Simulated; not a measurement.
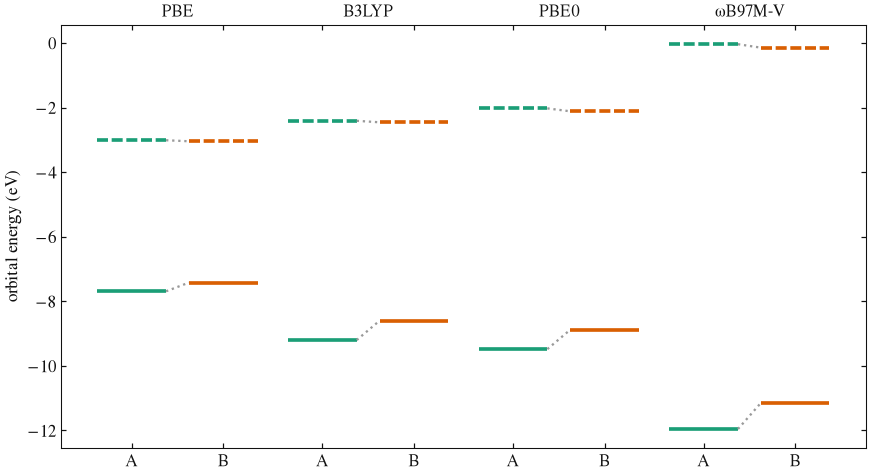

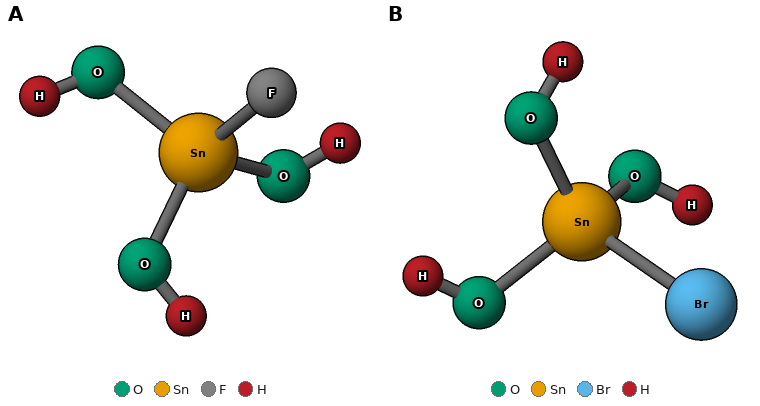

One change: A, SnH₃O₃F (SMILES [OH][Sn]([OH])([OH])[F]), becomes B, SnH₃O₃Br (SMILES [OH][Sn]([OH])([OH])[Br]). F on Sn is replaced by Br. HOMO (solid) and LUMO (dashed) computed in def2-TZVPP at PBE0-D4/def2-TZVP geometries, both minima by their frequencies, gas phase.

### What does the change do to HOMO and LUMO?

PBE: the HOMO rises by 0.27 eV, the LUMO falls by 0.03 eV, and the separation goes from 4.68 to 4.38 eV. B3LYP: the HOMO rises by 0.60 eV, the LUMO falls by 0.05 eV, and the separation goes from 6.79 to 6.14 eV. PBE0: the HOMO rises by 0.60 eV, the LUMO falls by 0.09 eV, and the separation goes from 7.45 to 6.76 eV. ωB97M-V: the HOMO rises by 0.81 eV, the LUMO falls by 0.11 eV, and the separation goes from 11.92 to 11.00 eV.

### Do the functionals agree on the effect?

They agree on the direction for both levels; the HOMO shift lies between 0.27 and 0.81 eV and the LUMO shift between −0.11 and −0.03 eV, while the separations themselves differ by up to 7.2 eV between functionals.

Note: core potentials past krypton; spin-orbit coupling is left out, and with Sn it can shift these values.
